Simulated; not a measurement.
# Run report: C4H12N2S2W (charge +1), geometry relaxation (part 2 of 2)

Continued. System: C4H12N2S2W (WS2(NMe2)2), charge +1, multiplicity 2. Method: UKS PBE-D4/def2-SVP. The geometry: PBE-D4/def2-SVP start.

## Trajectory as extended XYZ, continued
```
21
Properties=species:S:1:pos:R:3:forces:R:3 step=3 energy=-30788.00404
W     1.1140    0.0047    0.7815   -0.0534  -0.0052  -0.0447
S     1.0882    0.0789    2.9310    0.0036  -0.0018   0.0239
S     3.1337   -0.0513    0.0481    0.0192   0.0024  -0.0023
N     0.1424    1.5836    0.0509    0.0061  -0.0007  -0.0006
C     0.5748    2.3991   -1.0767   -0.0159  -0.0322   0.0041
C    -1.1052    2.0232    0.6683   -0.0086  -0.0009  -0.0193
H    -0.2005    2.3750   -1.8765    0.0046   0.0121   0.0112
H     1.5361    2.0426   -1.4859   -0.0166   0.0029   0.0123
H     0.6789    3.4600   -0.7547    0.0060   0.0001  -0.0043
H    -1.4035    1.3577    1.5010    0.0104   0.0174  -0.0318
H    -0.9865    3.0569    1.0668   -0.0032  -0.0254   0.0038
H    -1.9150    2.0477   -0.0966    0.0337   0.0119   0.0334
N     0.1101   -1.5823    0.1186    0.0046   0.0061   0.0056
C     0.3091   -2.0681   -1.2437   -0.0260  -0.0003  -0.0046
C    -0.8428   -2.3606    0.9002   -0.0044   0.0287  -0.0174
H     0.7068   -3.1089   -1.2199    0.0031   0.0309  -0.0052
H     1.0210   -1.4310   -1.8023   -0.0291  -0.0183   0.0216
H    -0.6676   -2.0934   -1.7798    0.0475  -0.0129   0.0258
H    -0.9279   -1.9751    1.9313    0.0064  -0.0045  -0.0213
H    -1.8432   -2.3317    0.4101    0.0148  -0.0122   0.0016
H    -0.5232   -3.4269    0.9284   -0.0027   0.0019   0.0081
21
Properties=species:S:1:pos:R:3:forces:R:3 step=4 energy=-30788.00779
W     1.1056    0.0044    0.7757    0.0096  -0.0002   0.0092
S     1.0848    0.0696    2.9267   -0.0096   0.0071  -0.0235
S     3.1281   -0.0449    0.0467   -0.0238  -0.0071  -0.0014
N     0.1372    1.5872    0.0489   -0.0065   0.0037   0.0052
C     0.5668    2.3988   -1.0817    0.0096  -0.0099   0.0127
C    -1.0994    2.0395    0.6776    0.0033  -0.0124  -0.0096
H    -0.2247    2.4012   -1.8648   -0.0040   0.0051  -0.0026
H     1.5108    2.0217   -1.5111   -0.0033  -0.0006   0.0008
H     0.7061    3.4550   -0.7560   -0.0002  -0.0050   0.0010
H    -1.4197    1.3527    1.4830    0.0047   0.0047   0.0042
H    -0.9557    3.0536    1.1152    0.0097  -0.0084   0.0053
H    -1.9035    2.1140   -0.0872   -0.0065   0.0103  -0.0005
N     0.1054   -1.5853    0.1143    0.0023  -0.0039  -0.0092
C     0.3192   -2.0827   -1.2409   -0.0081   0.0112   0.0049
C    -0.8507   -2.3613    0.8931    0.0160   0.0104   0.0062
H     0.7673   -3.1019   -1.2065    0.0079   0.0096   0.0078
H     0.9953   -1.4213   -1.8135    0.0049  -0.0039   0.0037
H    -0.6565   -2.1625   -1.7690   -0.0027  -0.0113  -0.0055
H    -0.9623   -1.9546    1.9130   -0.0003  -0.0003  -0.0049
H    -1.8397   -2.3620    0.3817   -0.0036  -0.0050  -0.0033
H    -0.5143   -3.4214    0.9550    0.0007   0.0058  -0.0006
21
Properties=species:S:1:pos:R:3:forces:R:3 step=5 energy=-30788.00837
W     1.0839    0.0040    0.7605   -0.0129   0.0047  -0.0143
S     1.0572    0.0686    2.9096    0.0126   0.0059   0.0210
S     3.1029   -0.0464    0.0267    0.0208  -0.0055   0.0070
N     0.1196    1.5911    0.0398   -0.0034   0.0506   0.0328
C     0.5572    2.4041   -1.0855   -0.0046   0.0164  -0.0504
C    -1.0926    2.0699    0.6953   -0.0807   0.0299  -0.0264
H    -0.2513    2.4513   -1.8524    0.0456   0.0005   0.0335
H     1.4788    1.9981   -1.5395   -0.0408   0.0193   0.0087
H     0.7447    3.4496   -0.7453   -0.0081  -0.0357  -0.0103
H    -1.4352    1.3632    1.4762    0.0068   0.0440  -0.0334
H    -0.9001    3.0590    1.1765   -0.0102  -0.0755  -0.0372
H    -1.9009    2.2128   -0.0608    0.0814  -0.0119   0.0835
N     0.0901   -1.5886    0.0996    0.0266  -0.0582  -0.0127
C     0.3376   -2.1118   -1.2398   -0.0499  -0.0387  -0.0785
C    -0.8582   -2.3671    0.8837   -0.0520  -0.0162   0.0100
H     0.8482   -3.1032   -1.1729   -0.0456   0.0884  -0.0020
H     0.9799   -1.4272   -1.8276   -0.0367  -0.0501   0.0222
H    -0.6320   -2.2657   -1.7713    0.1187   0.0147   0.0580
H    -1.0019   -1.9309    1.8885   -0.0049  -0.0215  -0.0421
H    -1.8369   -2.4156    0.3506    0.0511  -0.0003   0.0367
H    -0.4909   -3.4151    0.9881   -0.0139   0.0392  -0.0062
21
Properties=species:S:1:pos:R:3:forces:R:3 step=6 energy=-30788.00989
W     1.0866    0.0041    0.7623    0.0001   0.0020  -0.0003
S     1.0638    0.0708    2.9121    0.0002   0.0001  -0.0021
S     3.1075   -0.0481    0.0322   -0.0022  -0.0001   0.0013
N     0.1228    1.5941    0.0441   -0.0046  -0.0001   0.0073
C     0.5561    2.4040   -1.0854   -0.0051   0.0014   0.0014
C    -1.0935    2.0689    0.6949    0.0072  -0.0024  -0.0077
H    -0.2519    2.4459   -1.8504    0.0004   0.0004  -0.0019
H     1.4768    2.0001   -1.5395    0.0030   0.0002  -0.0037
H     0.7402    3.4502   -0.7496    0.0016   0.0000   0.0006
H    -1.4343    1.3661    1.4775   -0.0035   0.0012   0.0064
H    -0.9065    3.0585    1.1707    0.0031   0.0006   0.0027
H    -1.8982    2.2049   -0.0603   -0.0025  -0.0004  -0.0018
N     0.0953   -1.5918    0.1013    0.0038  -0.0032  -0.0070
C     0.3370   -2.1111   -1.2405   -0.0043   0.0024   0.0092
C    -0.8585   -2.3669    0.8827    0.0011   0.0000  -0.0053
H     0.8401   -3.1030   -1.1773    0.0032  -0.0002   0.0022
H     0.9814   -1.4309   -1.8272    0.0046  -0.0015  -0.0056
H    -0.6303   -2.2578   -1.7691   -0.0024   0.0005  -0.0020
H    -1.0022   -1.9329    1.8869   -0.0026  -0.0005   0.0038
H    -1.8351   -2.4095    0.3497   -0.0018  -0.0004   0.0012
H    -0.4971   -3.4156    0.9850    0.0007  -0.0001   0.0012
```

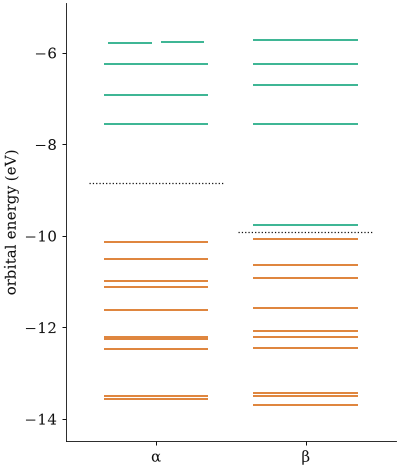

Figure 1. Orbital energies near the frontier for α and β spins; the dotted line parts filled from empty levels, and levels within 0.02 eV of each other stand side by side. α: highest filled −10.14 eV, lowest empty −7.56 eV, 2.58 eV apart; β: highest filled −10.08 eV, lowest empty −9.77 eV, 0.31 eV apart.

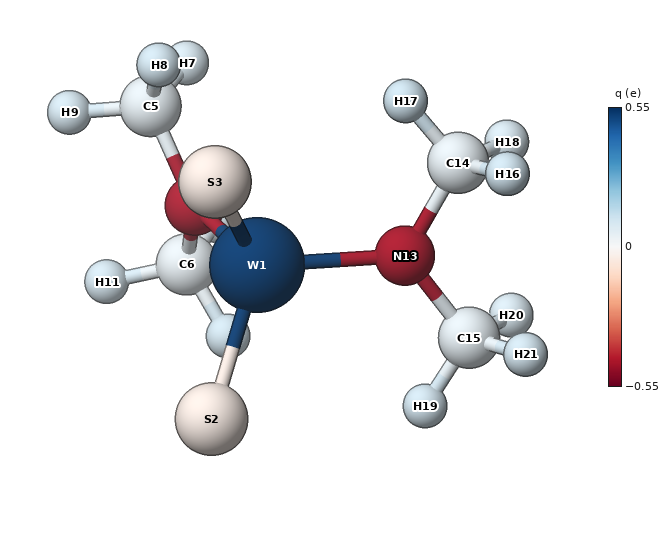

Figure 2. Mulliken charges, as the colour of each atom (ball-and-stick view, seen at a tilt; atoms are numbered from 1 in the order of the input). By element: W +0.52, S −0.04, N −0.45, C +0.05 and H +0.09 to +0.11 e.

This output came from the following input.

## Input
```yaml
crystal:
  periodic: [false, false, false]
  atoms:
    - {symbol: W, position_ang: [1.096461, 0.005929, 0.769827]}
    - {symbol: S, position_ang: [1.027427, 0.043405, 2.935815]}
    - {symbol: S, position_ang: [3.117695, -0.016891, -0.009591]}
    - {symbol: N, position_ang: [0.175092, 1.587427, 0.075957]}
    - {symbol: C, position_ang: [0.575137, 2.394752, -1.068597]}
    - {symbol: C, position_ang: [-1.092882, 2.010274, 0.659303]}
    - {symbol: H, position_ang: [-0.176586, 2.328440, -1.890352]}
    - {symbol: H, position_ang: [1.553783, 2.061317, -1.458040]}
    - {symbol: H, position_ang: [0.657846, 3.468147, -0.777085]}
    - {symbol: H, position_ang: [-1.355663, 1.384420, 1.533967]}
    - {symbol: H, position_ang: [-1.031706, 3.068778, 1.005030]}
    - {symbol: H, position_ang: [-1.921016, 1.939809, -0.084459]}
    - {symbol: N, position_ang: [0.147044, -1.587618, 0.144433]}
    - {symbol: C, position_ang: [0.304621, -2.053324, -1.228828]}
    - {symbol: C, position_ang: [-0.832380, -2.358095, 0.899150]}
    - {symbol: H, position_ang: [0.627853, -3.120487, -1.245083]}
    - {symbol: H, position_ang: [1.070288, -1.459020, -1.763358]}
    - {symbol: H, position_ang: [-0.655354, -1.978147, -1.791705]}
    - {symbol: H, position_ang: [-0.891279, -1.999179, 1.942508]}
    - {symbol: H, position_ang: [-1.845847, -2.282826, 0.438757]}
    - {symbol: H, position_ang: [-0.550523, -3.437109, 0.912349]}
basis:
  gaussian: {orbitals: def2-SVP}
total_charge: 1
magnetization: {spin_polarized: true, initial_magnetization: 1}
hamiltonian: {xc: pbe, dispersion: d4}
scf: {lower_state_search: "off"}
output: {orbitals: {seedname: orbitals}}
relax: {f_tol: 0.03, max_steps: 70}
```

Run as:
```bash
dft run in.yaml --threads 2 --pin off --events-out ev --progress --plain --max-ram 20480MiB --backend cuda --devices 0, --max-vram 18GiB
```

## Summary

| quantity | value |
| --- | --- |
| outcome | converged |
| total energy | −30788.0100 eV |
| mean-field energy | −30787.3381 eV |
| dispersion energy | −0.6718 eV |
| ⟨S²⟩ | 0.763 |
| HOMO (either spin) | −10.08 eV |
| LUMO (either spin) | −9.77 eV |
| largest force (length of the vector) at the end | 0.011 eV/Å |
| hardware | 2 CPU threads and a GPU, shared host |
| wall time | 24 s (CPU time 29 s) |
| peak memory | 0.88 GiB |

Hardware used: one NVIDIA H100 GPU, with 2 threads of AMD EPYC 7R13. The machine and GPU were shared, and the program was a development build.
